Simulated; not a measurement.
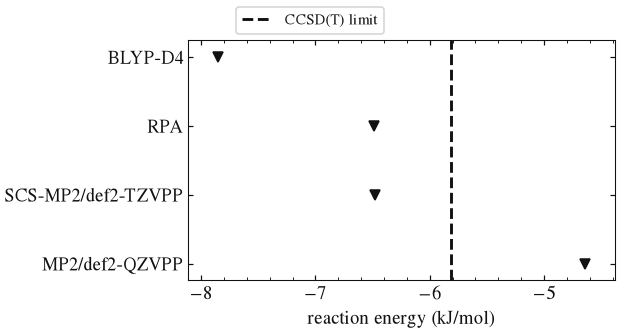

Electronic reaction energy of CH₆BClSSi (BS[SiH](C)Cl) + H₂S (S) → CH₅ClSSi (C[SiH](S)Cl) + BH₃S (BS) (SMILES in brackets) at several levels (functionals in def2-TZVPP unless a basis is named), isolated molecules at PBE0-D4 triple-zeta geometries, minima by their frequencies, no zero-point or thermal terms. The line is frozen-core CCSD(T) at the basis limit (MP2 extrapolated from triple and quadruple zeta, plus CCSD(T) less MP2 in a smaller set). RPA holds a correlation term that converges slowly with the basis, so part of the distance to the limit is basis error. The distance of SCS-MP2/def2-TZVPP and MP2/def2-QZVPP to the limit includes basis error.

Question: What range do the values span, the line included?

Answer: From −7.9 kJ/mol (BLYP-D4) to −4.6 kJ/mol (MP2/def2-QZVPP).

Question: Give the values.

Answer:
```csv
level,kJ/mol,less CCSD(T) limit
BLYP-D4,−7.9,−2.0
RPA,−6.5,−0.7
SCS-MP2/def2-TZVPP,−6.5,−0.7
MP2/def2-QZVPP,−4.6,1.2
CCSD(T) limit,−5.8,0.0
```

Caveats: one conformer of each flexible molecule.
